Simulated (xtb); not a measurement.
# CHFNSn (SMILES N#[C][SnH][F]): GFN0-xTB

What is the vertical doublet–quartet gap of CHFNSn at GFN0-xTB? 

Program for the calculation: xtb 6.7.1 later snapshot.

### Step 1. The system as given

CHFNSn has 5 atoms, charge 0, and is taken as a doublet. SMILES: `N#[C][SnH][F]`. Geometry: a GFN2-xTB relaxation, a rough one for these elements and not checked as a minimum.

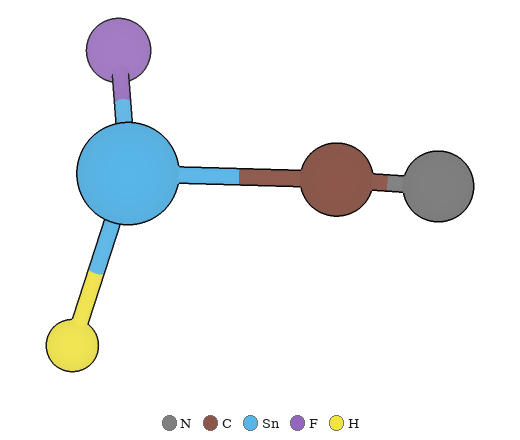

The structure, seen from a chosen angle (nitrogen grey, carbon brown, tin blue, fluorine purple, hydrogen yellow).

### Step 2. Energy and gradient at GFN0-xTB

Input file struc.tmol:

```
$coord
      2.403504863389     -2.805033870350      3.056726492888  n
      1.539597668255     -1.712507608658      1.402460243391  c
     -0.139253918124      0.664692267076     -1.936270079075  sn
     -3.786387544129     -0.687236699743     -1.729307273906  f
     -0.017442172130      4.540067014413     -0.793609383298  h
$end
```

On the command line:

```console
$ xtb struc.tmol --uhf 1 --grad --gfn0 > xtb.out
```

The log of the run:

```text
* xtb version 6.7.1
[...]
[WARNING] Please study the warnings concerning your input carefully
-1- prog_main_parseArguments: The use of '--gfn0' is discouraged, please use '--gfn 0' next time
########################################################################
[...]
          :  # basis functions                  24          :
[...]
          :  # electrons                        21          :
[...]
 Zeroth order Hamiltonian       ...        0 min,  0.000 sec ( 23.107%)
[...]
         ::                     SUMMARY                     ::
         :::::::::::::::::::::::::::::::::::::::::::::::::::::
         :: total energy             -11.774065656352 Eh    ::
         :: gradient norm              0.044739648378 Eh/a0 ::
         :: HOMO-LUMO gap              3.877158905247 eV    ::
         ::.................................................::
         :: H0 energy                -11.766572051610 Eh    ::
         :: repulsion energy           0.098092506007 Eh    ::
         :: electrostat energy        -0.093807811278 Eh    ::
         :: -> Gsolv                   0.000000000000 Eh    ::
         ::    -> Gsasa                0.000000000000 Eh    ::
         ::    -> Gshift               0.000000000000 Eh    ::
         :: dispersion energy         -0.001065015748 Eh    ::
         :: short-range corr.         -0.010713283722 Eh    ::
         :: add. restraining           0.000000000000 Eh    ::
         :: total charge              -0.000000000000 e     ::
         :::::::::::::::::::::::::::::::::::::::::::::::::::::
[...]
        11        1.0000           -0.4175609             -11.3624 (HOMO)
        12                         -0.2750780              -7.4853 (LUMO)
[...]
     #   Z          covCN         q      C6AA      α(0)
     1   7          0.911    -0.574    35.040     8.569
     2   6          1.725     0.275    25.475     8.158
     3  50          1.922     0.523   460.654    45.591
     4   9          0.696    -0.233    11.638     3.931
     5   1          0.412     0.008     5.669     4.220
[...]
     #   Z sym  total        # sym  WBO       # sym  WBO       # sym  WBO
 ---------------------------------------------------------------------------
     1   7      3.046 --     2      2.851
     2   6      3.701 --     1      2.851     3      0.667     4      0.130
     3  50      2.452 --     4      0.952     5      0.747     2      0.667
     4   9      1.251 --     3      0.952     2      0.130
     5   1      0.926 --     3      0.747
 ---------------------------------------------------------------------------
[...]
          | TOTAL ENERGY              -11.774065656352 Eh   |
          | GRADIENT NORM               0.044739648378 Eh/α |
          | HOMO-LUMO GAP               3.877158905247 eV   |
           -------------------------------------------------
[...]
```

Standard error:

```text
normal termination of xtb
```

It took 0.017 s on 1 thread of Arm Neoverse V2, shared host.

### Step 3. The quartet, same level

Input file xcontrol:

```
$chrg 0
$spin 3
$end
```

Input file geom.xyz:

```xyz
5
start
N      1.271880    -1.484360     1.617550
C      0.814720    -0.906220     0.742150
Sn    -0.073690     0.351740    -1.024630
F     -2.003670    -0.363670    -0.915110
H     -0.009230     2.402500    -0.419960
```

On the command line:

```console
$ xtb geom.xyz -I xcontrol --json --grad --gfn 0 -P 1 | tee out.txt
```

The log of the run:

```text
* xtb version 6.7.1
[...]
          :  # basis functions                  24          :
[...]
          :  # electrons                        21          :
[...]
 Zeroth order Hamiltonian       ...        0 min,  0.000 sec ( 31.904%)
[...]
         ::                     SUMMARY                     ::
         :::::::::::::::::::::::::::::::::::::::::::::::::::::
         :: total energy             -11.607321439821 Eh    ::
         :: gradient norm              0.227656973310 Eh/a0 ::
         :: HOMO-LUMO gap              0.211140463428 eV    ::
         ::.................................................::
         :: H0 energy                -11.599827835082 Eh    ::
         :: repulsion energy           0.098092506009 Eh    ::
         :: electrostat energy        -0.093807811278 Eh    ::
         :: -> Gsolv                   0.000000000000 Eh    ::
         ::    -> Gsasa                0.000000000000 Eh    ::
         ::    -> Gshift               0.000000000000 Eh    ::
         :: dispersion energy         -0.001065015748 Eh    ::
         :: short-range corr.         -0.010713283722 Eh    ::
         :: add. restraining           0.000000000000 Eh    ::
         :: total charge               0.000000000000 e     ::
         :::::::::::::::::::::::::::::::::::::::::::::::::::::
[...]
        12        0.9834           -0.2750780              -7.4853 (HOMO)
        13        0.0166           -0.2673187              -7.2741 (LUMO)
[...]
     #   Z          covCN         q      C6AA      α(0)
     1   7          0.911    -0.574    35.040     8.569
     2   6          1.725     0.275    25.475     8.158
     3  50          1.922     0.523   460.654    45.591
     4   9          0.696    -0.233    11.638     3.931
     5   1          0.412     0.008     5.669     4.220
[...]
     #   Z sym  total        # sym  WBO       # sym  WBO       # sym  WBO
 ---------------------------------------------------------------------------
     1   7      2.744 --     2      2.442     3      0.172
     2   6      3.593 --     1      2.442     3      0.939     4      0.135
     3  50      2.668 --     2      0.939     4      0.885     5      0.671
                             1      0.172
     4   9      1.215 --     3      0.885     2      0.135     5      0.106
     5   1      0.897 --     3      0.671     4      0.106
 ---------------------------------------------------------------------------
[...]
          | TOTAL ENERGY              -11.607321439821 Eh   |
          | GRADIENT NORM               0.227656973310 Eh/α |
          | HOMO-LUMO GAP               0.211140463428 eV   |
           -------------------------------------------------
[...]
```

Standard error:

```text
normal termination of xtb
```

Wall time 0.018 s (1 thread of Arm Neoverse V2, shared host).

### Step 4. Summary of results

Level: GFN0-xTB.

| quantity | value |
| --- | --- |
| doublet: total energy | -11.77407 Eh |
| doublet: dipole moment | 4.20 D |
| doublet: HOMO energy (partly filled) | -11.36 eV |
| doublet: LUMO energy | -7.49 eV |
| doublet: dispersion energy | -2.80 kJ/mol |
| doublet: largest force on an atom | 1.519 eV/Å |
| doublet: mean polarisability (D4 model) | 70.5 bohr³ |
| quartet: total energy | -11.60732 Eh |
| quartet: dipole moment | 16.05 D |
| quartet: HOMO energy (partly filled) | -7.49 eV |
| quartet: LUMO energy | -7.27 eV |
| quartet: dispersion energy | -2.80 kJ/mol |
| quartet: largest force on an atom | 9.047 eV/Å |
| quartet: mean polarisability (D4 model) | 70.5 bohr³ |
| vertical energy of the quartet above the doublet | 4.537 eV |

**Reading.** The method runs without spin polarisation, so open shells lack the exchange term that lowers high spin: such gaps come out too high and can have the wrong sign. The largest force (doublet) is 1.52 eV/Å: the shape isn't a stationary point for this species at this level. At this shape the quartet lies 4.54 eV (438 kJ/mol) above the doublet.
